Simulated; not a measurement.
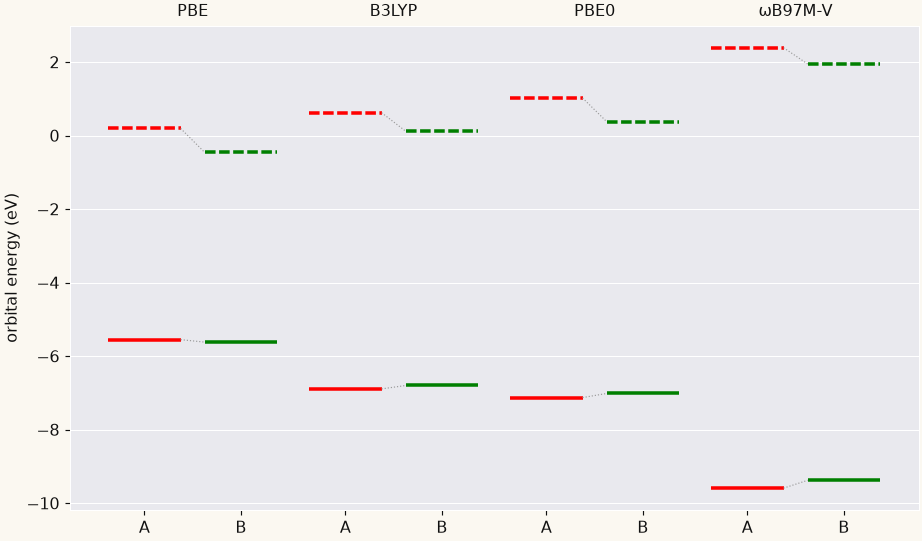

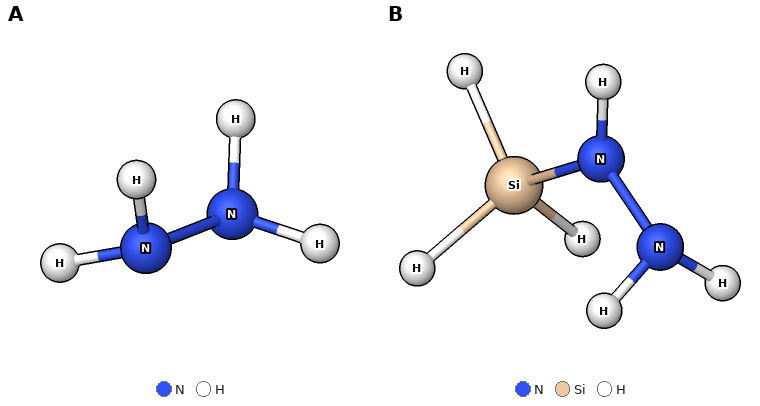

One change: A, N₂H₄ (SMILES NN), becomes B, SiN₂H₆ (SMILES NN[SiH3]). H on N is replaced by SiH₃. HOMO (solid) and LUMO (dashed) computed in def2-TZVPP at PBE0-D4/def2-TZVP geometries, both minima by their frequencies, gas phase. Empty levels above zero depend strongly on the basis.

What does the change do to HOMO and LUMO?

PBE: the HOMO falls by 0.07 eV, the LUMO falls by 0.65 eV, and the separation goes from 5.75 to 5.16 eV. B3LYP: the HOMO rises by 0.09 eV, the LUMO falls by 0.50 eV, and the separation goes from 7.51 to 6.92 eV. PBE0: the HOMO rises by 0.11 eV, the LUMO falls by 0.64 eV, and the separation goes from 8.15 to 7.40 eV. ωB97M-V: the HOMO rises by 0.21 eV, the LUMO falls by 0.44 eV, and the separation goes from 11.98 to 11.33 eV.

Do the functionals agree on the effect?

Not on every direction; the HOMO shift lies between −0.07 and 0.21 eV and the LUMO shift between −0.65 and −0.44 eV, while the separations themselves differ by up to 6.2 eV between functionals.
